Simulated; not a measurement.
## FeSi: single-point calculation

The run: single-point calculation of FeSi (2 atoms in the cell). Method and program: DFT, LDA, PAW with the program's default frozen-core files, scalar-relativistic, spin-polarised.

Its volume is 1.02 times that of the source entry. It belongs to a series of runs on one base structure; here: volume scaled by 1.025, to set the pressure.

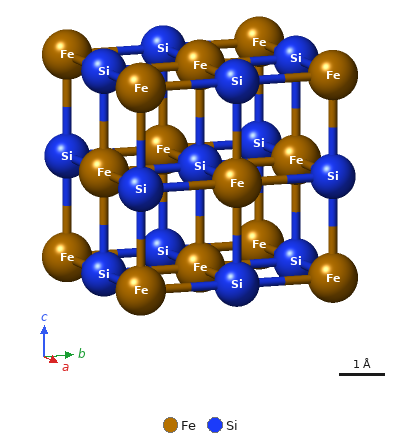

*The structure as given in the input (ball-and-stick view of the cell 4 times as large as that of the calculation, set on its symmetry axes, seen slightly off an axis).*

Near neighbours in the crystal (not all of them lie inside the picture): Fe has 6 Si at 2.30 Å; Si has 6 Fe at 2.30 Å.

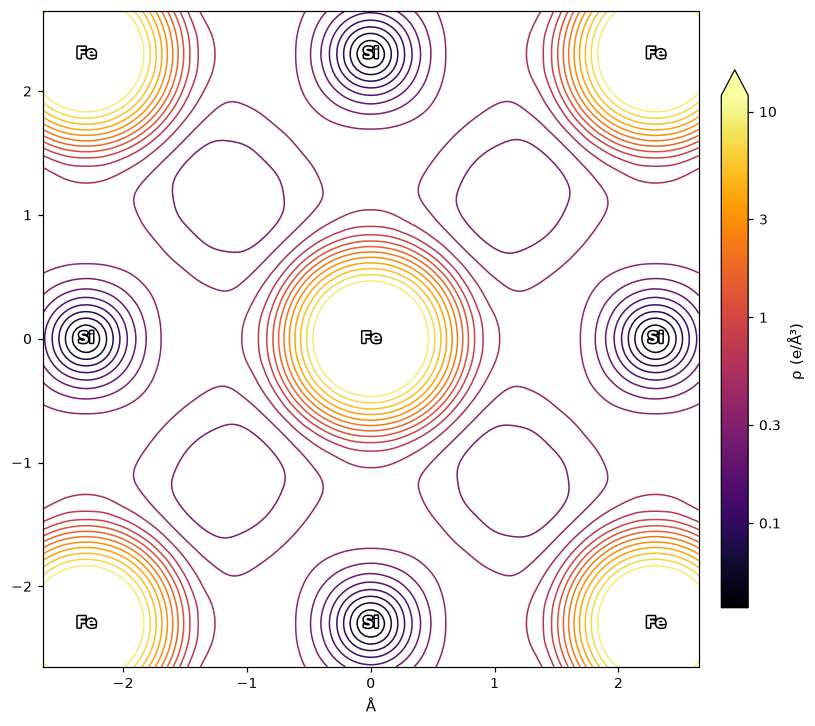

*Valence pseudo-density on the (010) plane of the conventional cell.*

Atoms in the plane: Fe and Si. Fe–Si (2.30 Å): the density is about 0.46 e/Å³ at the midpoint. Away from the nuclei the density in this plane falls to 0.23 e/Å³ at its lowest. The fields are those of the smooth PAW valence density.

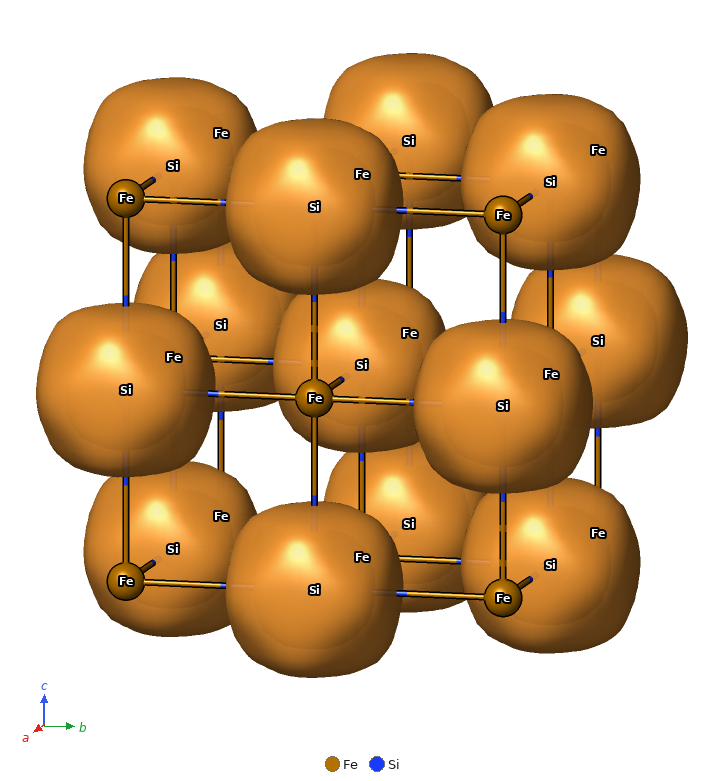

*Isosurface of the ELF at 0.6 (orange), seen slightly off an axis. Only the valence region is drawn (cores and ρ < 0.01 e/Å³ removed). Sticks mark near contacts. The outline is the cell set on symmetry axes.*

Along the contacts the grid gives the following. Fe–Si (2.30 Å): the ELF is about 0.40 at the midpoint.

The input that produced these results follows, with the program's output.

**Input file**
```yaml
crystal:
  lattice:
    - [0.0, 2.2996671318, 2.2996671318]
    - [2.2996671318, 0.0, 2.2996671318]
    - [2.2996671318, 2.2996671318, 0.0]
  atoms:
    - { symbol: Fe, position: [0.0, 0.0, 0.0], spin: 2.5 }
    - { symbol: Si, position: [0.5, 0.5, 0.5] }
magnetization:
  spin_polarized: true
kpoints:
  mp_grid: { grid: [14, 14, 14] }
scf:
  occupations: { method: fermi_dirac, width: 0.08 }
hamiltonian:
  xc: lda
  pseudopotentials: { kind: paw }
output:
  forces: true
  stress: true
  eigenvalues: true
  write_density: true
  write_potential: true
  elf: true
  volumetric_format: npy
```

Launch command:
```bash
dft run input.yaml --threads 2 --pin off --max-ram 7168MiB --backend cpu --events-out ev --progress --plain --runs-dir out
```

**Log**
```
Engine: dft, x86_64-unknown-linux-gnu
Pseudopotentials: kind: paw
Pseudopotential: Fe, paw, valence charge 16, recommended cutoff 420 eV (normal), Fe.paw
Pseudopotential: Si, paw, valence charge 4, recommended cutoff 420 eV (normal), Si.paw
Functional definition: SPW92
  exchange = slater_x
  correlation = pw_c
Crystal: 2 atoms, lattice volume = 24.323 Å³
Basis set: ecut = 420 eV, 531 PW (Γ)
Bands: 16, of which v1, the nominal top of the filled ones, is band 10 counted from 1 (9 counted from 0)
Symmetry: 48 space group operations
Space group: Fm-3m (ITA 225), of the structure as read, at distance tolerance 2.9e-5 Å
Magnetic group: BNS 225.116 (UNI 1618), of the structure as read, at distance tolerance 2.9e-5 Å
k-points: 104 of 2744
Non-local potential: Fe, projectors of the file, l = 0: 3, l = 1: 2, l = 2: 3, l = 3: 1
Non-local potential: Si, projectors of the file, l = 0: 2, l = 1: 2, l = 2: 2
PAW form: soft (Blöchl's): semilocal exchange-correlation on the pseudo side does not see the compensation charge
PAW frozen core: Fe, regenerated for the run's functional, and the local potential with it (the file was generated under x = pbe(κ = 0.804, μ = 0.2195149727645171), c = pbe(β = 0.06672455060314922))
PAW frozen core: Si, regenerated for the run's functional, and the local potential with it (the file was generated under x = pbe(κ = 0.804, μ = 0.2195149727645171), c = pbe(β = 0.06672455060314922))
PAW one-centre angular grid: Fe, 590 points (default); XC on 64 Gauss nodes
PAW one-centre angular grid: Si, 110 points (default); XC on 64 Gauss nodes
Initial density: superposition of atomic densities (chi_scale 0.1, normalization cell)
Starting moments: Σ|m| = 2.5 μB on 1 of 2 sites
Initial wavefunctions: pseudopotential atomic-orbital guess
Functional: x = slater, c = lda
SCF iter   1: F=—  HF=-5027.629963 eV  |F-HF|=—  |Δ(HF+E_count)|=         —  Δρ=9.44e-2 (↑9.44e-2 ↓2.48e-2)  dr2=1.67e0  dr2_m=4.85e-1  M=1.730 μB ∫|m|=1.874 μB  β_m=0.30  ethr=3.10e-3  ⟨swp⟩=4.8  Hψ=16314  notcnv=0
Mixer restart at iter 1: flushing history
preconditioner: auto → none  [metal: Δε(μ)=0.005 eV  Ē_g=9.547 eV  σ=0.080 eV  W_gap=0.02  n_scr=8 (ndim 8)  ℏωp=26.1 eV  f_vac=0.000  D(μ)=2.09/eV (n_scr^D=26)  sad-step TF]
SCF iter   2: F=—  HF=-5026.887082 eV  |F-HF|=—  |Δ(HF+E_count)|=   7.43e-1  Δρ=3.85e-2 (↑3.85e-2 ↓3.51e-2)  dr2=4.09e-2  dr2_m=2.87e-1  M=1.646 μB ∫|m|=1.803 μB  β_m=0.37  ethr=3.10e-3  ⟨swp⟩=2.7  Hψ=7453  notcnv=0  defer=106
SCF iter   3: F=—  HF=-5027.444375 eV  |F-HF|=—  |Δ(HF+E_count)|=   5.57e-1  Δρ=4.19e-2 (↑3.17e-2 ↓4.19e-2)  dr2=7.10e-2  dr2_m=2.93e-1  M=1.457 μB ∫|m|=1.625 μB  β_m=0.37  ethr=2.04e-4  ⟨swp⟩=2.5  Hψ=6006  notcnv=0  defer=107
SCF iter   4: F=—  HF=-5027.869933 eV  |F-HF|=—  |Δ(HF+E_count)|=   4.26e-1  Δρ=3.94e-2 (↑3.16e-2 ↓3.94e-2)  dr2=4.63e-2  dr2_m=2.76e-1  M=1.290 μB ∫|m|=1.464 μB  β_m=0.14  ethr=2.04e-4  ⟨swp⟩=2.5  Hψ=6486  notcnv=0  defer=113
SCF iter   5: F=—  HF=-5027.884837 eV  |F-HF|=—  |Δ(HF+E_count)|=   1.49e-2  Δρ=2.27e-2 (↑2.27e-2 ↓2.00e-2)  dr2=1.29e-2  dr2_m=9.60e-2  M=1.267 μB ∫|m|=1.430 μB  β_m=0.37  ethr=2.04e-4  ⟨swp⟩=2.4  Hψ=6512  notcnv=0  defer=120
SCF iter   6: F=—  HF=-5028.365131 eV  |F-HF|=—  |Δ(HF+E_count)|=   4.80e-1  Δρ=2.78e-2 (↑2.78e-2 ↓1.66e-2)  dr2=2.84e-2  dr2_m=1.09e-1  M=0.584 μB ∫|m|=0.719 μB  β_m=0.51  ethr=6.46e-5  ⟨swp⟩=3.2  Hψ=8422  notcnv=0  defer=120
SCF iter   7: F=-5028.337066 eV  HF=-5028.296926 eV  |F-HF|=4.01e-2  |Δ(HF+E_count)|=   6.82e-2  Δρ=2.39e-2 (↑2.39e-2 ↓1.18e-2)  dr2=4.28e-2  dr2_m=6.99e-2  M=0.104 μB ∫|m|=0.184 μB  β_m=0.69  ethr=6.46e-5  ⟨swp⟩=2.4  Hψ=7738  notcnv=0  defer=135
SCF iter   8: F=-5028.352283 eV  HF=-5028.367670 eV  |F-HF|=1.54e-2  |Δ(HF+E_count)|=   7.07e-2  Δρ=1.95e-2 (↑1.28e-2 ↓1.95e-2)  dr2=1.33e-2  dr2_m=5.71e-2  M=-0.091 μB ∫|m|=0.130 μB  β_m=0.58  ethr=6.46e-5  ⟨swp⟩=2.7  Hψ=6151  notcnv=0  defer=135
SCF iter   9: F=-5028.362080 eV  HF=-5028.362694 eV  |F-HF|=6.14e-4  |Δ(HF+E_count)|=   4.98e-3  Δρ=5.80e-3 (↑5.57e-3 ↓5.80e-3)  dr2=7.99e-5  dr2_m=7.15e-3  M=0.043 μB ∫|m|=0.058 μB  β_m=0.79  ethr=6.46e-5  ⟨swp⟩=1.6  Hψ=5623  notcnv=0  defer=134
SCF iter  10: F=-5028.360192 eV  HF=-5028.362504 eV  |F-HF|=2.31e-3  |Δ(HF+E_count)|=   1.90e-4  Δρ=5.22e-3 (↑1.66e-3 ↓5.22e-3)  dr2=3.11e-3  dr2_m=2.51e-3  M=-0.021 μB ∫|m|=0.028 μB  β_m=0.76  ethr=3.99e-7  ⟨swp⟩=2.9  Hψ=7208  notcnv=0  defer=136
SCF iter  11: F=-5028.361376 eV  HF=-5028.362469 eV  |F-HF|=1.09e-3  |Δ(HF+E_count)|=   3.51e-5  Δρ=4.29e-3 (↑1.92e-3 ↓4.29e-3)  dr2=1.34e-3  dr2_m=2.11e-3  M=-0.020 μB ∫|m|=0.027 μB  β_m=0.88  ethr=3.99e-7  ⟨swp⟩=2.0  Hψ=5313  notcnv=0  defer=134
SCF iter  12: F=-5028.362273 eV  HF=-5028.362315 eV  |F-HF|=4.15e-5  |Δ(HF+E_count)|=   1.54e-4  Δρ=8.28e-4 (↑4.17e-4 ↓8.28e-4)  dr2=4.25e-5  dr2_m=8.47e-5  M=-0.005 μB ∫|m|=0.007 μB  β_m=0.91  ethr=3.99e-7  ⟨swp⟩=2.2  Hψ=5570  notcnv=0  defer=134
SCF iter  13: F=-5028.362306 eV  HF=-5028.362308 eV  |F-HF|=1.25e-6  |Δ(HF+E_count)|=   7.14e-6  Δρ=2.00e-4 (↑2.00e-4 ↓1.82e-4)  dr2=1.96e-7  dr2_m=8.11e-6  M=-0.001 μB ∫|m|=0.002 μB  β_m=0.81  ethr=2.12e-7  ⟨swp⟩=1.6  Hψ=3967  notcnv=0  defer=134
SCF iter  14: F=-5028.362307 eV  HF=-5028.362307 eV  |F-HF|=5.24e-9  |Δ(HF+E_count)|=   9.34e-7  Δρ=4.45e-6 (↑4.45e-6 ↓1.22e-6)  dr2=3.52e-9  dr2_m=1.12e-9  M=0.000 μB ∫|m|=0.000 μB  β_m=0.85  ethr=9.81e-10  ⟨swp⟩=2.1  Hψ=5455  notcnv=0  defer=134
SCF iter  15: F=-5028.362307 eV  HF=-5028.362307 eV  |F-HF|=5.33e-10  |Δ(HF+E_count)|=   1.52e-9  Δρ=1.41e-6 (↑1.05e-6 ↓1.41e-6)  dr2=1.18e-9  dr2_m=2.78e-11  M=-0.000 μB ∫|m|=0.000 μB  β_m=0.88  ethr=1.76e-11  ⟨swp⟩=2.2  Hψ=4871  notcnv=0  defer=134
SCF iter  16: F=-5028.362307 eV  HF=-5028.362307 eV  |F-HF|=6.18e-10  |Δ(HF+E_count)|=  3.26e-10  Δρ=8.70e-7 (↑8.03e-7 ↓8.70e-7)  dr2=6.86e-10  dr2_m=1.78e-12  M=-0.000 μB ∫|m|=0.000 μB  ethr=5.88e-12  ⟨swp⟩=6.9  Hψ=16310  notcnv=0
SCF 1 converged in 16 iterations: F = -5028.362307 eV  dr2 = 6.86e-10
  greatest PAW one-centre occupation: 1.002 electrons in one spin orbital (limit 2), on the Fe atom at site 0 (counted from 0), in its partial waves of l = 1
Initial density: read from a saved state, or passed on in memory by an earlier SCF of this step, an earlier step, the calling program or the single point that the run made first
Starting moments: Σ|m| = 2.5 μB on 1 of 2 sites; this step starts from the density that it was given
Initial wavefunctions: those read from a saved state, or passed on in memory by an earlier step or the calling program
iter 1 solved again at ethr=3.43e-12 eV; its pass at ethr=5.00e-6 eV (dr2=6.86e-10 eV) is discarded
SCF iter   1: F=—  HF=-5028.362307 eV  |F-HF|=—  |Δ(HF+E_count)|=         —  Δρ=8.70e-7 (↑8.03e-7 ↓8.70e-7)  dr2=6.86e-10  dr2_m=1.78e-12  M=-0.000 μB ∫|m|=0.000 μB  ethr=3.43e-12  ⟨swp⟩=1.0  Hψ=20771  notcnv=0
preconditioner: auto → none  [metal: Δε(μ)=0.041 eV  Ē_g=9.582 eV  σ=0.080 eV  W_gap=0.13  n_scr=8 (ndim 8)  ℏωp=26.1 eV  f_vac=0.000  D(μ)=1.66/eV (n_scr^D=14)]
SCF iter   2: F=—  HF=-5028.344847 eV  |F-HF|=—  |Δ(HF+E_count)|=   1.75e-2  Δρ=7.06e-3 (↑7.06e-3 ↓1.89e-3)  dr2=1.44e-2  dr2_m=2.48e-3  M=0.714 μB ∫|m|=0.854 μB  ethr=5.00e-6  ⟨swp⟩=1.0  Hψ=18826  notcnv=0
SCF iter   3: F=—  HF=-5028.355327 eV  |F-HF|=—  |Δ(HF+E_count)|=   1.05e-2  Δρ=4.64e-3 (↑4.64e-3 ↓4.43e-3)  dr2=1.49e-5  dr2_m=4.58e-3  M=0.312 μB ∫|m|=0.405 μB  ethr=5.00e-6  ⟨swp⟩=1.0  Hψ=10501  notcnv=0
SCF iter   4: F=—  HF=-5028.362283 eV  |F-HF|=—  |Δ(HF+E_count)|=   6.96e-3  Δρ=7.70e-4 (↑7.70e-4 ↓1.19e-4)  dr2=8.24e-5  dr2_m=4.18e-5  M=0.018 μB ∫|m|=0.025 μB  ethr=5.00e-6  ⟨swp⟩=1.0  Hψ=7957  notcnv=0
an SCF towards Hund's moment on open shells that bore less, with the run's symmetry operations kept, reached no lower state that the run goes on to. This is no proof of a minimum
at 1 of the mixer's solves, the last at iteration 6, it left a direction of its history that read negative out of its fit and stepped the other way along it
WARN: the starting moments were not kept: the SCF closed with an absolute magnetisation of 1.4e-6 μB, where they sum to 2.5 μB in size (1 site). That is at most 0.1 of that sum. Measured as dr2_m measures the in/out step, that magnetisation stands 1.5e-12 eV from none, at or under the dr2_threshold of 1.0e-7 eV: it is no larger than a step whose dr2_m would equal this threshold. The system may hold no moment; this SCF shows only that its start led to no more than that. To try another start: raise the starting moments (crystal.atoms[].spin, magnetization.per_species, magnetization.initial_magnetization, or on a non-collinear deck that types none of these the spinor_matrix: blocks that start its atoms; where the total moment is fixed, keep their sum and leave initial_magnetization as it is; typed ones take the place of any that the run laid by itself, positive ones on a crystal's lanthanoids without a Hubbard term where scf.initial_density.shell_occupations: [] is typed) or, if the notice of its spin-set hold's release reads "site moments contracting" or "site moments show no strong build", lengthen the hold (scf.mixing.spin_hold: { on: { confirm: 4 } }). Each may lead to a state that holds a moment. A second SCF, from the converged charge density, with the starting moments and any scf.initial_density.shell_occupations laid on it anew, would have followed, and was not run: the deck does not ask for one (magnetization.retry_lost_moments is false, the default). To let it run, set magnetization.retry_lost_moments: true and run the deck again, where that key's refused combinations let it; where memory then withholds it, that run's warning says so.
SCF converged after 16 iterations
Magnetization: -0.0000 μB (10.0000 up, 10.0000 down)
Absolute magnetization: 0.0000 μB (∫|ρ↑−ρ↓|, with the PAW one-centre terms)
Spin contamination: 0.0000 ħ² per cell (⟨S²⟩ above its minimum at these occupations)
Per-site moments (μB) at R_I (Å): [(-1.089165970323917e-6, 0.9486126918675002), (7.811248973272747e-8, 0.9486126918675002)]
Free energy (F): -5028.362307 eV
Harris-Foulkes:  -5028.362307 eV  (|F-HF|=6.18e-10)
Internal energy: -5028.324249 eV  (E = F + TS)
E sigma→0 (E₀):  -5028.343278 eV
Entropy (-TS):   -0.038057 eV (-19.029 meV/atom)
Fermi energy:    14.555466 eV
--- Per-component energies (eV) ---
  E_band       = -234.505290
  E_kinetic    = 403.107377
  E_local      = -2704.831617  (includes V_loc(G=0)·N_el)
  E_nonlocal   = 248.774474
  E_hartree    = 1162.211713
  E_xc         = -174.747575
  E_vxc        = -202.334657  (∫ρ·V_xc dr)
  E_paw        = -1792.783815  (= ΣΔE_a)
  E_vpaw       = -303.643381  (= ΣTr[D̂ρ^β])
  E_aug_tail   = 0.000835  (compensation charges beyond the density's cutoff)
  E_ewald      = -2170.541508
  E_core_change = 0.485866  (= ΣΔE_core)
  E_smearing   = -0.038057  (= −TS)
  E_closure    = -0.000000  (closes the sum)
  Σ components = -5028.362307   (vs F -5028.362307, Δ=0.00e0)
--- Forces (eV/Å), atoms counted from 1 ---
  atom   1  Fe    -0.00000000     0.00000000     0.00000000
  atom   2  Si     0.00000000    -0.00000000    -0.00000000
  max |Σ_I F_I| component: 8.38e-31 eV/Å
--- Stress (GPa, compression-positive) ---
       -4.455600       0.000000      -0.000000
       -0.000000      -4.455600       0.000000
       -0.000000       0.000000      -4.455600
  P = ⅓ Tr σ = -4.4556 GPa (-44.556 kbar)
--- Band table (eV; the first three rows and the last of 208) ---
  k-point 0 ↑: bands = ["-71.1557", "-37.6704", "-37.6704", "-37.6704", "2.2022", "12.8224", "12.8224", "12.8224", "12.9892", "12.9892", "19.1688", "19.1688", "19.1688", "25.9293", "25.9293", "25.9293"]
  k-point 1 ↑: bands = ["-71.1556", "-37.6720", "-37.6706", "-37.6706", "2.3110", "12.7229", "12.8225", "12.8225", "12.9562", "12.9562", "18.7531", "19.2818", "19.2818", "25.0566", "25.9627", "25.9627"]
  k-point 2 ↑: bands = ["-71.1552", "-37.6766", "-37.6714", "-37.6714", "2.6346", "12.4071", "12.6399", "12.6399", "13.0663", "13.0663", "17.7734", "19.5798", "19.5798", "24.1806", "25.9134", "25.9134"]
  k-point 103 ↓: bands = ["-71.1525", "-37.6936", "-37.6897", "-37.6836", "7.3263", "10.0738", "10.4583", "11.4676", "14.4247", "14.7073", "14.7319", "14.8458", "15.9272", "24.7328", "24.7412", "26.5467"]
```

**File rho_z.tsv**
```
# z_ang	rho[e/angstrom^3]	rho_spin[e/angstrom^3]
# format = dft-planar-average/11
# lattice	0.000000000	2.299667132	2.299667132
# lattice	2.299667132	0.000000000	2.299667132
# lattice	2.299667132	2.299667132	0.000000000
# sites	2
# site	26	0.000000000	0.000000000	0.000000000
# site	14	2.299667132	2.299667132	2.299667132
0.000000	2.198579e0	-2.568280e-7
0.135509	2.056537e0	-2.339452e-7
0.271018	1.697950e0	-1.888463e-7
0.406528	1.270181e0	-1.580268e-7
0.542037	8.972231e-1	-1.461486e-7
0.677546	6.302710e-1	-1.346279e-7
0.813055	4.663913e-1	-1.126210e-7
0.948564	3.794079e-1	-8.446388e-8
1.084073	3.364506e-1	-5.823459e-8
1.219583	3.117129e-1	-3.712879e-8
1.355092	2.949456e-1	-2.124393e-8
1.490601	2.854044e-1	-1.144025e-8
1.626110	2.825272e-1	-8.248860e-9
1.761619	2.854044e-1	-1.144025e-8
1.897129	2.949456e-1	-2.124393e-8
2.032638	3.117129e-1	-3.712879e-8
2.168147	3.364506e-1	-5.823459e-8
2.303656	3.794079e-1	-8.446388e-8
2.439165	4.663913e-1	-1.126210e-7
2.574675	6.302710e-1	-1.346279e-7
2.710184	8.972231e-1	-1.461486e-7
2.845693	1.270181e0	-1.580268e-7
2.981202	1.697950e0	-1.888463e-7
3.116711	2.056537e0	-2.339452e-7
```

**File v_z.tsv**
```
# z_ang	v_es[eV]	v_tot_up[eV]	v_tot_dn[eV]
# format = dft-planar-average/11
# xc	lda
# density_cutoff_ev	1680
# datasets	Fe=:simpson_from_first_knot:soft:shift=-2091163	Si=:simpson_from_first_knot:soft:shift=-1875348
# lattice	0.000000000	2.299667132	2.299667132
# lattice	2.299667132	0.000000000	2.299667132
# lattice	2.299667132	2.299667132	0.000000000
# sites	2
# site	26	0.000000000	0.000000000	0.000000000
# site	14	2.299667132	2.299667132	2.299667132
0.000000	3.603289e0	-9.731044e0	-9.731047e0
0.135509	3.759826e0	-9.510020e0	-9.510022e0
0.271018	4.215756e0	-8.872449e0	-8.872451e0
0.406528	4.923434e0	-7.897934e0	-7.897935e0
0.542037	5.779646e0	-6.729028e0	-6.729029e0
0.677546	6.497665e0	-5.692212e0	-5.692213e0
0.813055	6.769626e0	-5.147369e0	-5.147370e0
0.948564	6.518838e0	-5.230943e0	-5.230944e0
1.084073	5.820018e0	-5.894566e0	-5.894567e0
1.219583	4.839653e0	-6.938035e0	-6.938036e0
1.355092	3.886306e0	-7.986056e0	-7.986057e0
1.490601	3.241517e0	-8.703087e0	-8.703087e0
1.626110	3.016411e0	-8.953943e0	-8.953944e0
1.761619	3.241517e0	-8.703087e0	-8.703087e0
1.897129	3.886306e0	-7.986056e0	-7.986057e0
2.032638	4.839653e0	-6.938035e0	-6.938036e0
2.168147	5.820018e0	-5.894566e0	-5.894567e0
2.303656	6.518838e0	-5.230943e0	-5.230944e0
2.439165	6.769626e0	-5.147369e0	-5.147370e0
2.574675	6.497665e0	-5.692212e0	-5.692213e0
2.710184	5.779646e0	-6.729028e0	-6.729029e0
2.845693	4.923434e0	-7.897934e0	-7.897935e0
2.981202	4.215756e0	-8.872449e0	-8.872451e0
3.116711	3.759826e0	-9.510020e0	-9.510022e0
```

**Key numbers**

| quantity | value |
| --- | --- |
| outcome | converged |
| space group (tolerance 0.01 Å) | Fm-3m (225) |
| electrons treated | 20 |
| free energy | −5028.3623 eV |
| Fermi energy | 14.555 eV |
| net moment of the cell | 0.00 μB |
| integrated absolute moment | 0.00 μB |
| pressure | −4.46 GPa |
| largest force (length of the vector) | under 0.001 eV/Å |
| hardware | 2 threads of AMD EPYC (Zen 4), 16 GiB of memory available, shared host |
| wall time | 6.4 s (CPU time 12 s) |
| peak memory | 0.58 GiB |

**Notes**

The program warns: some starting moments were not kept.
